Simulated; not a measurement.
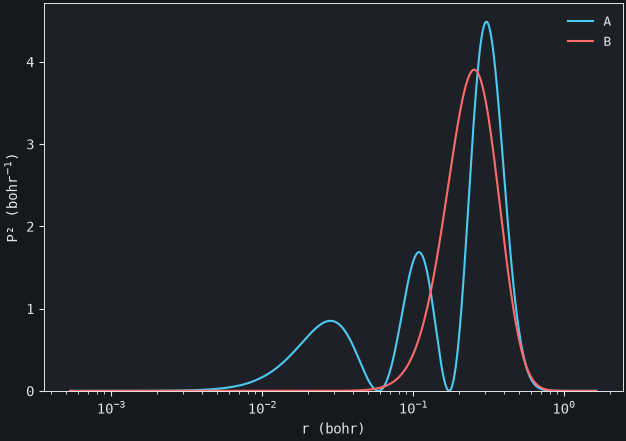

The plutonium ion Pu⁴³⁺ in the configuration [Ar] 3d10 4s2 4p5 4d10 4f5 5s1 (high spin). Computed with the in-house radial solver: scalar-relativistic Kohn-Sham, r2SCAN, spin-polarised, spherical densities, finite nucleus.

The plot shows the radial probability densities P² of 4p up and 4f up.

> Which curve belongs to which orbital?

A is 4p up; B is 4f up. 4f up: outer maximum at 0.253 bohr, ⟨r⟩ = 0.296 bohr, 0 nodes, eigenvalue −2074 eV; 4p up: outer maximum at 0.305 bohr, ⟨r⟩ = 0.314 bohr, 2 nodes, eigenvalue −2799 eV.

The run behind this took 0.19 s of wall time on one thread (processor not recorded).
